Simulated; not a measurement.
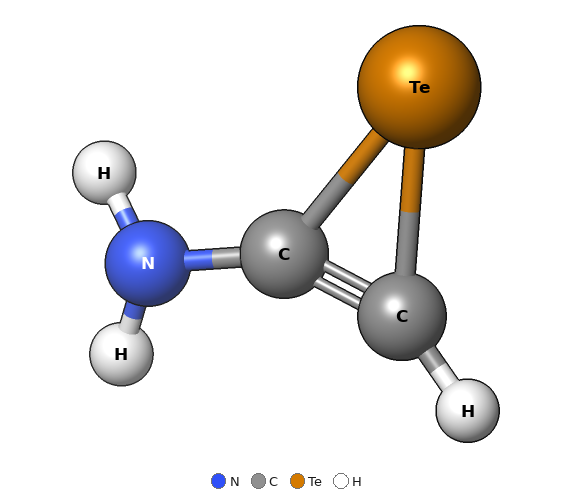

The structure as it stands in the input.

Input file:

```yaml
crystal:
  periodic: [false, false, false]
  atoms:
    - {symbol: N, position_ang: [-0.429701, 1.167204, 0.110481]}
    - {symbol: C, position_ang: [-0.001781, -0.085172, -0.137372]}
    - {symbol: C, position_ang: [0.820420, -1.039562, 0.103449]}
    - {symbol: Te, position_ang: [-0.441143, -1.612748, -1.583330]}
    - {symbol: H, position_ang: [-1.360956, 1.393358, -0.193458]}
    - {symbol: H, position_ang: [-0.162376, 1.570678, 0.996250]}
    - {symbol: H, position_ang: [1.636735, -1.461759, 0.658179]}
basis:
  gaussian: {orbitals: def2-SVP}
hamiltonian: {xc: {name: PBE}, dispersion: d4}
md: {timestep: 0.5 fs, n_steps: 50, ensemble: nvt_nose_hoover, temperature: 700, initial_velocities: maxwell_boltzmann, seed: 581}
```

It was started with:

```sh
dft run in.yaml --threads 2 --pin off --events-out ev --progress --plain --max-ram 4352MiB
```

Output (its end):

```
mean field -10896.00913745 eV, -400.4209502209 hartree, gradient 2.3e-5 eV, S^2 0.000000; 1 other end points of the search recorded, 0 dependent functions left out
the calculation of the forces begins
reference -10896.00916800 eV, -400.4209513437 hartree; 23, 23 occupied and 60, 60 virtual orbitals, 982 factors
md step    50: t =    25.00 fs  T =   285.1 K  F+E_penalty+E_count = -10896.17092398 eV  E_kin = 0.184286 eV  conserved = -10895.99165566 eV  (29 SCF iters, 3 dispersion substeps)
Total energy: -10896.17095454 eV, -400.4268968893 hartree
Atom 0 at    -0.391686     1.191248     0.204118 Å, force    -2.298793     3.936291     2.136741 eV/Å
Atom 1 at     0.051729     0.033331    -0.098439 Å, force     1.596583    -3.770845    -0.641371 eV/Å
Atom 2 at     0.824754    -0.988956     0.130083 Å, force     1.074433    -0.219414     0.128763 eV/Å
Atom 3 at    -0.450018    -1.633551    -1.597736 Å, force     0.219098    -0.085728     0.246895 eV/Å
Atom 4 at    -0.912450     1.635183    -0.537964 Å, force    -0.272689     0.557882    -0.477035 eV/Å
Atom 5 at    -0.893724     1.364525     1.124532 Å, force     0.810563    -0.395695    -0.923417 eV/Å
Atom 6 at     1.825538    -1.213133     0.615516 Å, force    -1.129195    -0.022491    -0.470576 eV/Å
Dipole moment:    -0.168347     0.655035     0.417610 e Å
```

The calculation finished and met its thresholds.

The calculation behind this (7 atoms in its input) took 32 s of wall time on 2 threads of Intel Xeon 6975P-C. The host was shared with other jobs. The program was a development build.
